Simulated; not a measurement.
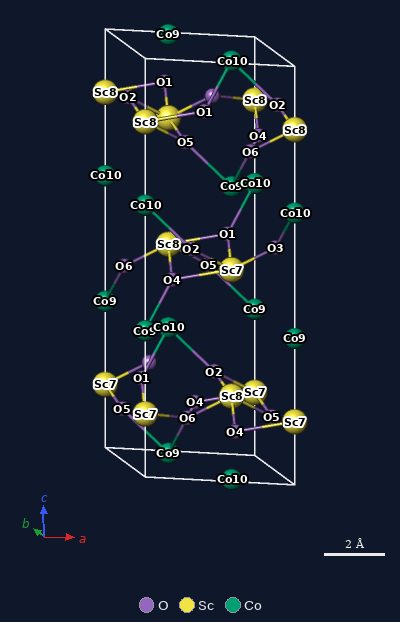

The structure (ball-and-stick view of the cell 3 times as large as that of the calculation, set on its symmetry axes, seen slightly off an axis; atoms are numbered from 1 in the order of the input).

ScCoO3: density-of-states calculation

ScCoO3 (R-3, 10 atoms in the cell), computed with DFT with r2SCAN, PAW plane waves, no spin polarisation.

The structure is a generated one, with these elements put on the sites of a known structure type; it need not be a known phase. It belongs to a series of runs on one base structure; here: semilocal partner. Figures and captions count atoms from 1; the log counts them from 0 in places.

The input:
```yaml
crystal:
  lattice:
    - [2.379776, -4.588111, 0.0]
    - [0.0, 2.911226, -4.270694]
    - [3.232961, 4.588111, 0.0]
  atoms:
    - { symbol: O, position: [0.49, 0.72, 0.64] }
    - { symbol: O, position: [0.28, 0.13, 0.64] }
    - { symbol: O, position: [0.87, 0.51, 0.64] }
    - { symbol: O, position: [0.51, 0.28, 0.36] }
    - { symbol: O, position: [0.72, 0.87, 0.36] }
    - { symbol: O, position: [0.13, 0.49, 0.36] }
    - { symbol: Sc, position: [0.151, 0.849, 0.453] }
    - { symbol: Sc, position: [0.849, 0.151, 0.547] }
    - { symbol: Co, position: [0.35, 0.65, 0.05] }
    - { symbol: Co, position: [0.65, 0.35, 0.95] }
  symmetry: { tolerance: 0.0003 }
kpoints:
  mp_grid: { grid: [6, 6, 6], shift: [0, 0, 0] }
magnetization:
  spin_polarized: false
scf:
  occupations: { method: fermi_dirac }
  lower_state_search: "off"
  max_iter: 200
hamiltonian:
  pseudopotentials: { kind: paw }
  xc: r2scan
basis:
  ecutwfc: 500
  fft_grid_basis: typed
output:
  forces: true
  stress: true
  eigenvalues: true
  bader: true
  populations: true
  elf: true
  write_potential: true
  volumetric_format: npy
  dos:
    e_range: [-12, 8]
    de: 0.05
    projected: { site_lists: { Co: [Co], O: [O], Sc: [Sc] } }
  write_density: true
checkpoint:
  read: saved_state
```

Machine: 1 thread of Arm Neoverse V1, 24 GiB of memory available, shared host.

Launch command:
```bash
dft run input.yaml --threads 1 --pin off --max-ram 2560MiB --backend cpu --events-out ev --progress --plain --runs-dir out
```

Log:
```
Warning: crystal.lattice misses the space group found at crystal.symmetry.tolerance 3.0e-4 in a digit that the deck types, which is why this is a warning: making the lattice exact moves one of its numbers by a whole unit of that number's last typed decimal, or more. The operation that it misses by the most changes a squared length by the fraction 1.61e-6. The run uses the lattice that is a stretch of the typed one, with no rotation, onto the one that keeps every operation to a double's rounding (on a very oblique basis the stretch itself rounds by more); the deck's lattice vector that moved farthest moved by 2.40e-6 Å. To run the lattice as typed, set crystal.symmetry.tolerance under 1.61e-6, the least fraction by which an operation that the lattice misses changes a squared length (the same key also sets how far an atom may lie from its image, so lowering it can lose operations that the atoms keep only within it), or set crystal.symmetry.detect: false (a key that needs symmetry detection or time reversal refuses this as the deck is read). crystal.lattice made exact, in Å and degrees: [[2.3797748706751363, -4.588110703145045, 2.0867852504801086e-6], [-5.53261397538197e-14, 2.9112277540572262, -4.270695636945139], [3.23296134200488, 4.588111676303333, -1.4234073496322488e-6]]. Pasted over the deck's crystal.lattice, beside positions in fractional coordinates, it runs the same cell (given as lengths and angles, that cell in the form's own orientation, a rigid turn of the misfit's size from the one run here, for which a checkpoint.post_process_only pass over this run's state can be refused: where this run relaxes nothing, give such a pass this deck's own crystal.lattice, as typed; behind a relaxation, as crystal.lattice, the state's own cell, identity.cell in its checkpoint.json), and a matrix so pasted ends this notice, except on a very skew basis of the lattice, where the rounding of the pasted numbers themselves can read as a misfit: the cell is then moved again, and that move is told again. The lattice as run is in this notice's lattice.as_run_ang field (Run.prep()["deck_notices"] in Python, the deck_notice line of an events file, deck_notices of dft run --dry-run=json, or deck_notices in record.json in the deck's checkpoint.write directory).
Engine: dft, aarch64-unknown-linux-gnu
Pseudopotentials: kind: paw
Pseudopotential: O, paw, valence charge 6, recommended cutoff 500 eV (meta_gga), O.paw
Pseudopotential: Sc, paw, valence charge 11, recommended cutoff 500 eV (meta_gga), Sc.paw
Pseudopotential: Co, paw, valence charge 17, recommended cutoff 500 eV (meta_gga), Co.paw
Functional definition: r2SCAN
  parameter k0 = 0.174
  parameter k1 = 0.065
  parameter a1 = 4.9479
  exchange = r2scan_x(k0 = k0, k1 = k1, a1 = a1)
  correlation = r2scan_c
Crystal: 10 atoms, lattice volume = 109.978 Å³
Basis set: ecut = 500 eV, 2813 PW (Γ), exchange–correlation on 160×160×180 points (64 copies of the dense FFT grid, shifted against one another)
Bands: 56, of which v1, the nominal top of the filled ones, is band 46 counted from 1 (45 counted from 0)
Symmetry: 6 space group operations
Space group: R-3 (ITA 148), of the structure as read, at distance tolerance 1.4e-3 Å
k-points: 40 of 216
Non-local potential: O, projectors of the file, l = 0: 2, l = 1: 2, l = 2: 1
Non-local potential: Sc, projectors of the file, l = 0: 3, l = 1: 2, l = 2: 3, l = 3: 1
Non-local potential: Co, projectors of the file, l = 0: 3, l = 1: 2, l = 2: 3, l = 3: 1
PAW form: soft (Blöchl's): semilocal exchange-correlation on the pseudo side does not see the compensation charge
PAW frozen core: O, regenerated for the run's functional (the file was generated under x = pbe(κ = 0.804, μ = 0.2195149727645171), c = pbe(β = 0.06672455060314922))
PAW frozen core: Sc, regenerated for the run's functional (the file was generated under x = pbe(κ = 0.804, μ = 0.2195149727645171), c = pbe(β = 0.06672455060314922))
PAW frozen core: Co, regenerated for the run's functional (the file was generated under x = pbe(κ = 0.804, μ = 0.2195149727645171), c = pbe(β = 0.06672455060314922))
PAW one-centre angular grid: O, 302 points (default); XC on 160 Gauss nodes
PAW one-centre angular grid: Sc, 590 points (default); XC on 160 Gauss nodes
PAW one-centre angular grid: Co, 590 points (default); XC on 160 Gauss nodes
Initial density: read from a saved state, or passed on in memory by an earlier SCF of this step, an earlier step, the calling program or the single point that the run made first
Initial wavefunctions: pseudopotential atomic-orbital guess
Functional: x = r2scan, c = r2scan; τ floored in thin density (d = 2e-4 eV/Å³)
iter 1 solved again at ethr=9.28e-6 eV; its pass at ethr=3.10e-3 eV (dr2=8.53e-3 eV) is discarded
SCF iter   1: F=-17948.670803 eV  HF=-17948.592155 eV  |F-HF|=7.86e-2  |Δ(HF+E_count)|=         —  Δρ=8.54e-3  dr2=9.51e-3  dr2_τ=7.53e-3  ethr=9.28e-6  ⟨swp⟩=2.1  Hψ=12096  notcnv=0
preconditioner: auto → LDOS  [insulator: Δε(μ)=0.275 eV  Ē_g=12.762 eV  σ=0.100 eV  W_gap=0.59  n_scr=34 (ndim 8)  ℏωp=30.0 eV  f_vac=0.075  D(μ)=3.70/eV (n_scr^D=26)  ε∞_Penn≈6.5  β→1.0]
SCF iter   2: F=-17948.670888 eV  HF=-17948.678465 eV  |F-HF|=7.58e-3  |Δ(HF+E_count)|=   8.63e-2  Δρ=2.99e-3  dr2=8.47e-3  dr2_τ=1.87e-4  ethr=9.28e-6  ⟨swp⟩=2.0  Hψ=4640  notcnv=0
SCF iter   3: F=-17948.677817 eV  HF=-17948.678061 eV  |F-HF|=2.44e-4  |Δ(HF+E_count)|=   4.04e-4  Δρ=7.43e-4  dr2=3.41e-4  dr2_τ=3.83e-5  ethr=9.20e-6  ⟨swp⟩=1.0  Hψ=2400  notcnv=0
SCF iter   4: F=-17948.678086 eV  HF=-17948.678118 eV  |F-HF|=3.19e-5  |Δ(HF+E_count)|=   5.68e-5  Δρ=2.25e-4  dr2=3.61e-5  dr2_τ=1.74e-6  ethr=3.71e-7  ⟨swp⟩=2.0  Hψ=3356  notcnv=0
SCF iter   5: F=-17948.678322 eV  HF=-17948.678328 eV  |F-HF|=6.02e-6  |Δ(HF+E_count)|=   2.10e-4  Δρ=8.90e-5  dr2=7.13e-6  dr2_τ=4.14e-7  ethr=3.92e-8  ⟨swp⟩=2.0  Hψ=2841  notcnv=0
SCF iter   6: F=-17948.678327 eV  HF=-17948.678328 eV  |F-HF|=7.35e-7  |Δ(HF+E_count)|=   8.00e-8  Δρ=2.98e-5  dr2=8.22e-7  dr2_τ=2.21e-8  ethr=7.75e-9  ⟨swp⟩=1.0  Hψ=2240  notcnv=0
SCF iter   7: F=-17948.678328 eV  HF=-17948.678328 eV  |F-HF|=3.97e-10  |Δ(HF+E_count)|=   1.14e-8  Δρ=4.30e-6  dr2=6.09e-9  dr2_τ=1.42e-9  ethr=1.09e-10  ⟨swp⟩=7.3  Hψ=14335  notcnv=0
SCF 1 converged in 7 iterations: F = -17948.678328 eV  dr2 = 6.09e-9
  greatest PAW one-centre occupation: 1.003 electrons in one spin orbital (limit 2), on the Co atom at site 9 (counted from 0), in its partial waves of l = 1
```

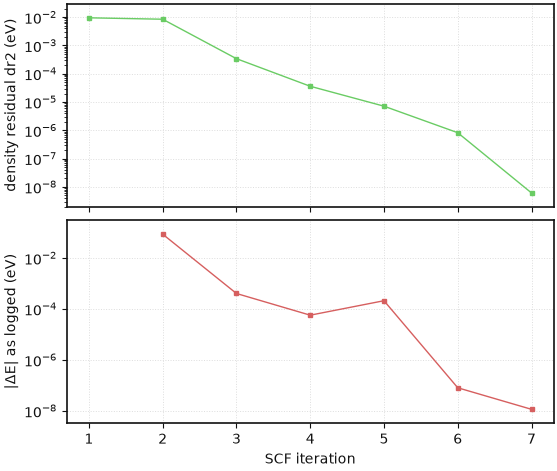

Convergence of the self-consistent field: density residual dr2 and size of the energy change against the SCF iteration. The residual falls at every step.

```
SCF converged after 7 iterations
Free energy (F): -17948.678328 eV
Harris-Foulkes:  -17948.678328 eV  (|F-HF|=3.97e-10)
Internal energy: -17948.524023 eV  (E = F + TS)
E sigma→0 (E₀):  -17948.601176 eV
Entropy (-TS):   -0.154304 eV (-15.430 meV/atom)
Fermi energy:    9.788058 eV
--- Per-component energies (eV) ---
  E_band       = -1103.579287
  E_kinetic    = 2490.748796
  E_local      = -11042.991285  (includes V_loc(G=0)·N_el)
  E_nonlocal   = 1377.404590
  E_hartree    = 4418.066504
  E_xc         = -953.736271
  E_vxc        = -1373.117947  (∫ρ·V_xc dr)
  E_paw        = -5937.402194  (= ΣΔE_a)
  E_vpaw       = -1479.456945  (= ΣTr[D̂ρ^β])
  E_aug_tail   = 0.005992  (compensation charges beyond the density's cutoff)
  E_vtau       = 87.695003  (kinetic-family band-sum trace: ∫τ·v_τ [+ j·A + Jᵃ·Aᵃ] dr)
  E_ewald      = -8299.361113
  E_core_change = -1.259042  (= ΣΔE_core)
  E_smearing   = -0.154304  (= −TS)
  E_closure    = -0.000000  (closes the sum)
  Σ components = -17948.678328   (vs F -17948.678328, Δ=0.00e0)
--- Forces (eV/Å), atoms counted from 1 ---
  atom   1  O      7.84712633     2.45948578     2.35487591
  atom   2  O      7.04659478     4.63425677     1.42865976
  atom   3  O      6.53047646     4.01862725     3.79149241
  atom   4  O     -7.84712633    -2.45948578    -2.35487591
  atom   5  O     -7.04659478    -4.63425677    -1.42865976
  atom   6  O     -6.53047646    -4.01862725    -3.79149241
  atom   7  Sc    -4.00301274    -2.07629517    -1.41535914
  atom   8  Sc     4.00301274     2.07629517     1.41535914
  atom   9  Co     1.21153457     0.62840254     0.42836649
  atom  10  Co    -1.21153457    -0.62840254    -0.42836649
  max |Σ_I F_I| component: 2.89e-15 eV/Å
--- Stress (GPa, compression-positive) ---
        9.712259     -10.434588      -7.112902
      -10.434496      24.417411      -3.689508
       -7.113037      -3.689247      27.314674
  P = ⅓ Tr σ = 20.4814 GPa (204.814 kbar)
--- Band table (eV; the first three rows and the last of 40) ---
  k-point 0: bands = ["-88.5790", "-88.5775", "-50.6299", "-50.6281", "-50.3528", "-50.3528", "-50.3410", "-50.3410", "-39.4931", "-39.3737", "-17.9203", "-17.9203", "-17.5628", "-17.4237", "-17.4237", "-17.4027", "-10.7378", "-9.1006", "-9.1006", "-7.6372", "-7.6372", "-7.4474", "3.6037", "4.2644", "4.2644", "4.4925", "4.6551", "4.6551", "5.2407", "5.4819", "5.4819", "6.2506", "6.2506", "6.3020", "7.4976", "7.7987", "7.8471", "7.8471", "8.3883", "8.3883", "9.0202", "9.0403", "9.0403", "9.4188", "9.4188", "9.6492", "10.3236", "10.3236", "10.4660", "10.4660", "12.2864", "14.8349", "14.8733", "14.8733", "15.2324", "15.8379"]
  k-point 1: bands = ["-88.5790", "-88.5775", "-50.6299", "-50.6281", "-50.3528", "-50.3528", "-50.3410", "-50.3410", "-39.4930", "-39.3738", "-17.9204", "-17.9204", "-17.5652", "-17.4236", "-17.4236", "-17.4014", "-10.7173", "-9.1026", "-9.1026", "-7.6342", "-7.6342", "-7.4867", "3.6964", "4.2641", "4.2641", "4.4787", "4.6475", "4.6475", "5.3331", "5.4947", "5.4947", "6.2536", "6.2561", "6.2561", "7.2949", "7.8591", "7.8591", "8.0094", "8.4511", "8.4511", "8.9471", "9.0805", "9.0805", "9.3657", "9.3657", "9.4984", "10.1558", "10.1558", "10.5302", "10.5302", "12.4471", "14.7049", "14.8380", "14.8380", "15.4961", "15.8448"]
  k-point 2: bands = ["-88.5790", "-88.5775", "-50.6299", "-50.6281", "-50.3528", "-50.3528", "-50.3410", "-50.3410", "-39.4929", "-39.3739", "-17.9208", "-17.9208", "-17.5700", "-17.4234", "-17.4234", "-17.3989", "-10.6751", "-9.1066", "-9.1066", "-7.6283", "-7.6283", "-7.5659", "3.8029", "4.2781", "4.2781", "4.6147", "4.6147", "4.7020", "5.4152", "5.5192", "5.5192", "5.9613", "6.2606", "6.2606", "7.2347", "7.9779", "7.9779", "8.2982", "8.5089", "8.5089", "8.7291", "9.0810", "9.0810", "9.2192", "9.2900", "9.2900", "10.0589", "10.0589", "10.4520", "10.4520", "12.7391", "14.7796", "14.7796", "14.7992", "15.3307", "15.8218"]
  k-point 39: bands = ["-88.5783", "-88.5783", "-50.6290", "-50.6290", "-50.3538", "-50.3469", "-50.3469", "-50.3400", "-39.4336", "-39.4334", "-18.1850", "-17.7601", "-17.7593", "-17.4160", "-17.4116", "-17.1682", "-9.6735", "-9.0551", "-9.0483", "-8.1174", "-8.1112", "-7.9062", "3.6181", "3.7466", "3.9157", "4.5730", "4.7544", "4.8340", "5.3876", "5.8969", "6.2062", "6.3299", "6.8560", "6.9254", "7.2388", "7.5581", "7.7904", "7.9054", "8.0381", "8.3937", "8.5490", "8.7953", "8.9066", "9.2947", "9.4137", "9.4553", "10.0633", "10.1815", "10.4472", "10.6596", "13.2470", "14.4408", "14.5479", "14.9588", "15.2660", "15.5910"]
--- Löwdin populations: 10 sites ---
  site symbol       q [e]
     0      O      6.5765
     1      O      6.5765
     2      O      6.5765
     3      O      6.5765
     4      O      6.5765
     5      O      6.5765
     6     Sc     10.0293
     7     Sc     10.0293
     8     Co     16.0415
     9     Co     16.0415
  spilling = 0.004340 (of n_electrons = 92.000000)
--- Bader charges: 10 sites ---
  site symbol  charge [e]  shift [e]
     0      O     -1.0086     0.0006
     1      O     -1.0086     0.0006
     2      O     -1.0086     0.0006
     3      O     -1.0086     0.0006
     4      O     -1.0087     0.0006
     5      O     -1.0086     0.0006
     6     Sc      1.9829     0.0041
     7     Sc      1.9829     0.0041
     8     Co      1.0430     0.0024
     9     Co      1.0430     0.0024
  estimated error of the sums over rays = 6.5e-4 e
```

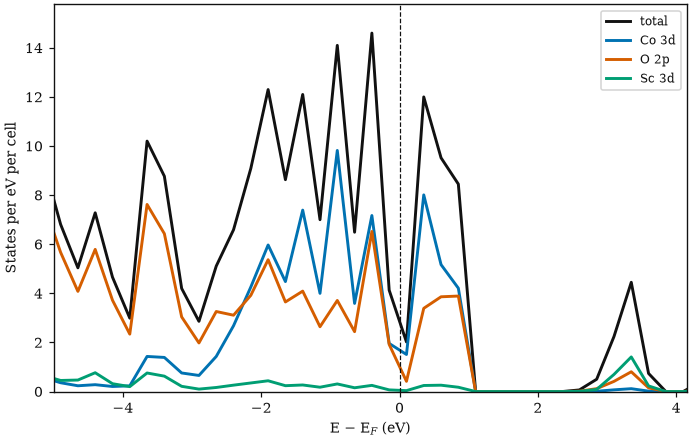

Density of states (projected on Löwdin-orthogonalised atomic shells), with energies from the Fermi level.

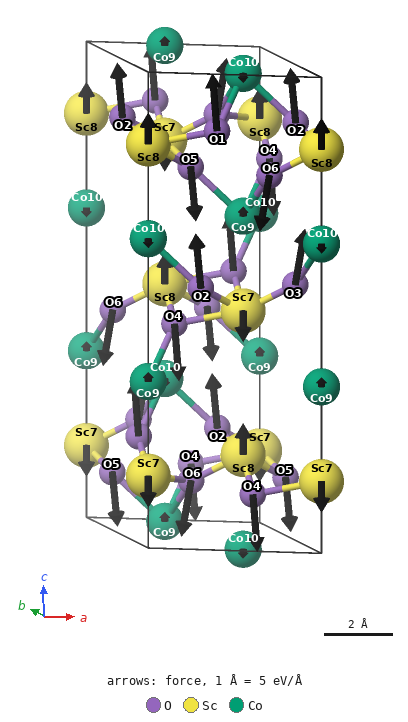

Forces on the atoms as black arrows (ball-and-stick view of the cell 3 times as large as that of the calculation, set on its symmetry axes, seen slightly off an axis; atoms are numbered from 1 in the order of the input). The largest act on all 6 O atoms (8.55 eV/Å); Sc7, Sc8 (4.73 eV/Å). The geometry is not a stationary point of this energy.

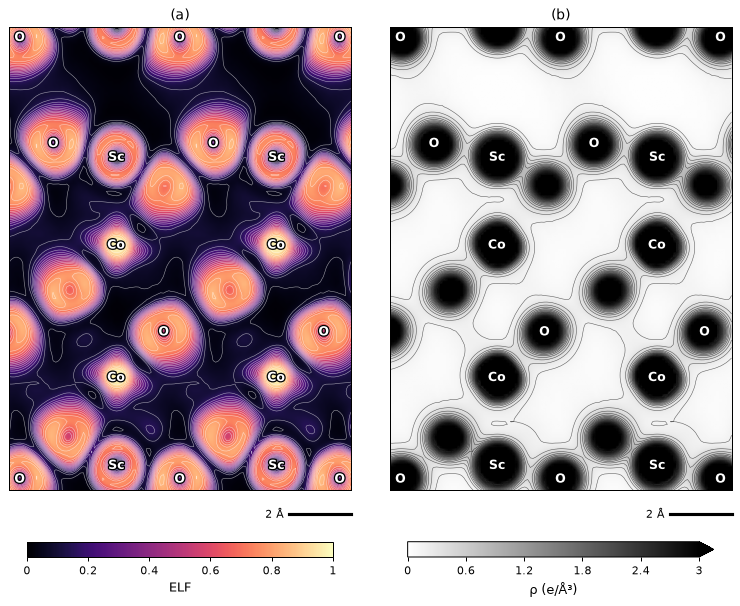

(a) electron localisation function; (b) valence charge density (pseudo) on the (010) plane of the conventional cell. The section cuts through O, Sc and Co sites. Co–O (2.14 Å): the density is about 0.42 e/Å³ at the midpoint; the ELF is about 0.20 at the midpoint (no shared pair; the contact is polar). Sc–O (2.09 Å): ρ at the midpoint is about 0.5 e/Å³; the ELF peaks at about 0.85 in the valence shell of O, 0.5 Å from its nucleus, and drops to about 0.10 between the two atoms (no shared pair; the contact is polar). Away from the nuclei the density in this plane falls to 0.01 e/Å³ at its lowest. The strong features right at Sc and Co lie inside the PAW spheres (semicore, d or f shells) and say nothing about bonding. In a PAW calculation such maps are meaningful between the atoms, not at the nuclei.

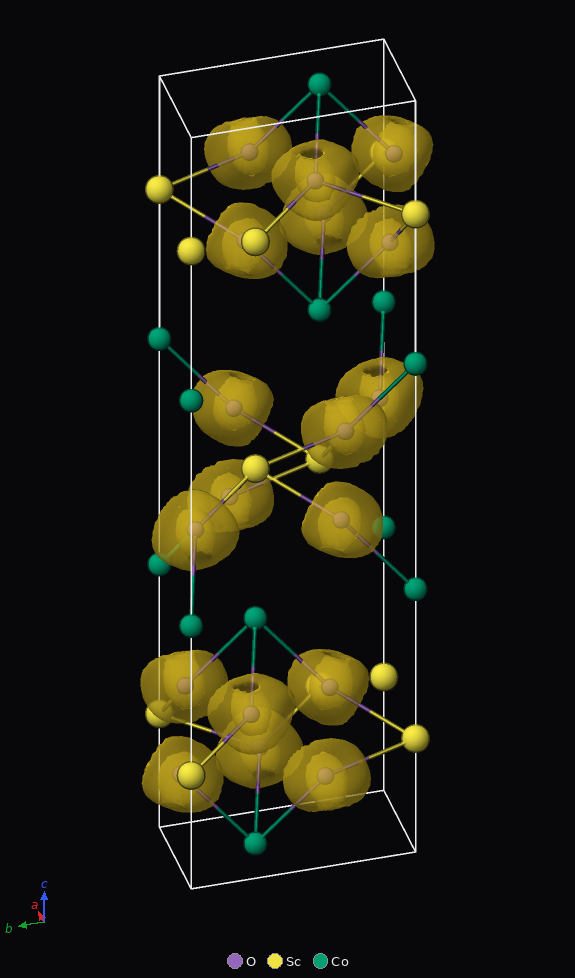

Isosurface of the ELF at 0.75 (yellow), seen at an oblique angle. Core shells and regions of very low density are left out. Sticks mark near contacts. The outline is the cell set on symmetry axes. Values along the shortest contacts: Sc–O (1.86 Å): the ELF peaks at about 0.80 in the valence shell of O, 0.6 Å from its nucleus, and drops to about 0.20 between the two atoms; no shared pair; the contact is polar. Co–O (2.14 Å): the ELF is about 0.20 at the midpoint (a polar contact without a shared pair, in a metal).

Key numbers:

- outcome: converged
- space group (tolerance 0.01 Å): R-3 (148)
- electrons treated: 92
- free energy: −17948.6783 eV
- Fermi energy: 9.788 eV
- pressure: 20.48 GPa
- largest force (length of the vector): 8.554 eV/Å
- wall time: 2.5 min
- peak memory: 0.82 GiB

Notes:

The program warns: the structure was made exactly symmetric. The run has no spin polarisation, so a magnetic state may lie lower.
